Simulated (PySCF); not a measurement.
WCl3 (charge +1): frequency calculation

The run: frequency calculation of WCl3, charge +1. Method and program: UKS-based PBE0, W def2-TZVP with ECP60, Cl def2-TZVP; non-relativistic Hamiltonian with a scalar-relativistic core potential; density fitting (PySCF 2.14.0).

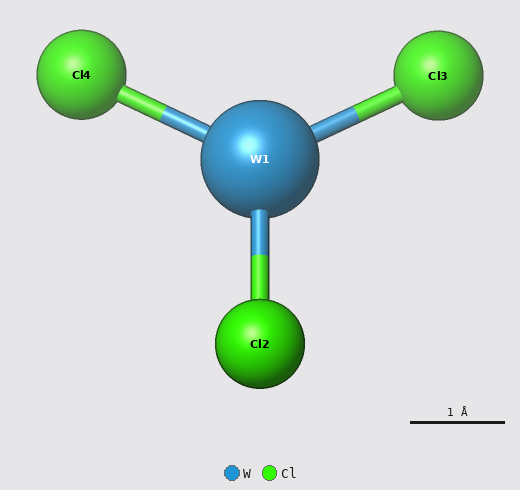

**Figure 1.** The structure as given in the input (ball-and-stick view, seen at a tilt; atoms are numbered from 1 in the order of the input). Sticks mark near contacts. Bond lengths as drawn: Cl–W 2.16 to 2.17 Å.

### Input file
```python
from pyscf import gto, scf, dft
mol = gto.M(atom='''
W      0.000000    -0.000000    -0.020723
Cl    -0.000034     0.000002     2.148110
Cl     1.918701    -0.000001    -1.012044
Cl    -1.918669    -0.000001    -1.012105''',
    basis={'W': 'def2-TZVP', 'Cl': 'def2-TZVP'},
    ecp={'W': 'def2-TZVP'},
    charge=1, spin=0)
mf = dft.UKS(mol, xc='PBE0')
mf.grids.atom_grid = (75, 302)
aux = {'W': 'def2-universal-JKFIT', 'Cl': 'def2-universal-JKFIT'}
mf = mf.density_fit(auxbasis=aux)
mf.conv_tol = 1e-09
mf.diis_space = 10
mf.max_cycle = 60
mf.verbose = 4
mf.kernel()
```

The script is an equivalent of the set-up of the self-consistent field. The run itself was carried out by a driver, which started from the orbitals of the step before it where there was one and computed the further properties.

Hardware: 4 threads of Arm Neoverse V1, 24 GiB of memory available, shared host.

Launch command:
```bash
OMP_NUM_THREADS=4 python axn.py task.json out
```

### The program's output
```
init E= -1447.08225431893
  alpha nocc = 32  HOMO = -0.473235226124416  LUMO = -0.352175064571124
  beta  nocc = 32  HOMO = -0.473235301978309  LUMO = -0.352175064571124
  HOMO = -0.473235226124  LUMO = -0.352175064571  gap/eV = 3.29421
cycle= 1 E= -1447.08225431888  delta_E= 5.37e-11  |g|= 1.05e-05  |ddm|= 1.1e-05
  alpha nocc = 32  HOMO = -0.473239305612757  LUMO = -0.352179194161762
  beta  nocc = 32  HOMO = -0.473239371597379  LUMO = -0.352179194161762
  HOMO = -0.473239305613  LUMO = -0.352179194162  gap/eV = 3.29421
cycle= 2 E= -1447.08225431854  delta_E= 3.34e-10  |g|= 2.75e-05  |ddm|= 2.8e-05
  alpha nocc = 32  HOMO = -0.473236173770791  LUMO = -0.352176148720451
  beta  nocc = 32  HOMO = -0.473236237392444  LUMO = -0.352176148720451
  HOMO = -0.473236173771  LUMO = -0.35217614872  gap/eV = 3.29421
cycle= 3 E= -1447.08225431893  delta_E= -3.91e-10  |g|= 1.86e-06  |ddm|= 2.04e-05
  alpha nocc = 32  HOMO = -0.473236292915673  LUMO = -0.352176182829478
  beta  nocc = 32  HOMO = -0.4732363535133  LUMO = -0.352176182829478
  HOMO = -0.473236292916  LUMO = -0.352176182829  gap/eV = 3.29421
cycle= 4 E= -1447.08225431894  delta_E= -9.09e-12  |g|= 5.96e-08  |ddm|= 1.56e-06
  alpha nocc = 32  HOMO = -0.473236295227157  LUMO = -0.352176184431756
  beta  nocc = 32  HOMO = -0.473236347934431  LUMO = -0.352176184431756
  HOMO = -0.473236295227  LUMO = -0.352176184432  gap/eV = 3.29421
Extra cycle  E= -1447.08225431893  delta_E= 9.09e-12  |g|= 4.75e-08  |ddm|= 1.8e-07
converged SCF energy = -1447.08225431893  <S^2> = 0.73704211  2S+1 = 1.9869999
```

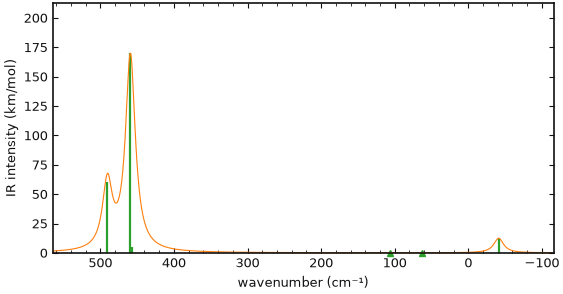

**Figure 2.** Harmonic infrared spectrum, unscaled: sticks (degenerate modes added up, dark ones marked on the axis) with a Lorentzian envelope of 16 cm⁻¹ full width, scaled to the tallest stick; imaginary modes are drawn at negative wavenumbers. 6 modes from 41i to 490 cm⁻¹, 1 imaginary beyond 8i (41i cm⁻¹): not a clean minimum; so soft a mode can be a shallow saddle, an incomplete relaxation or noise of the force constants. The strongest line is at 459 cm⁻¹ (170 km/mol). All modes, in cm⁻¹ (km/mol): 41i (13.1), 63 (0.1), 107 (0.1), 456 (5.3), 459 (170), 490 (60).

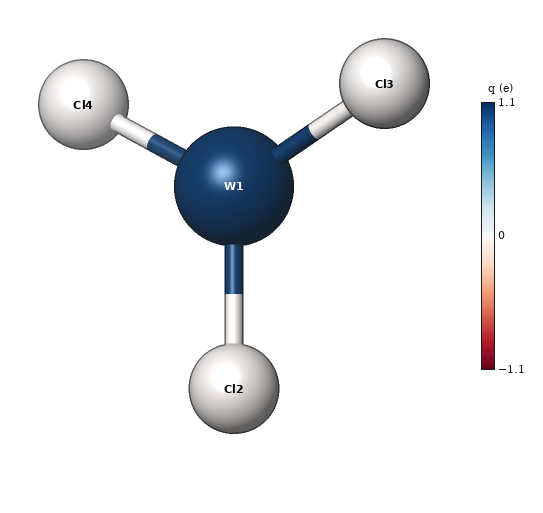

**Figure 3.** Mulliken charges, as the colour of each atom (ball-and-stick view, seen at a tilt; atoms are numbered from 1 in the order of the input). By element: W +1.09 and Cl −0.04 to −0.02 e.

### Summary

- outcome: converged
- total energy: −1447.082254 hartree
- ⟨S²⟩: 0.737
- HOMO: −12.88 eV
- LUMO: −9.58 eV
- zero-point energy: 0.003589 hartree
- wavenumbers, lowest and highest: 41i and 490 cm⁻¹
- wall time: 2.3 min (CPU time 7.6 min)
- peak memory: 1.8 GiB

Checks after the run noted: the SCF density has lower symmetry than the nuclear frame; spin contamination. ⟨S²⟩ is 0.74 against 0.00 for a pure state: the solution is spin-contaminated.
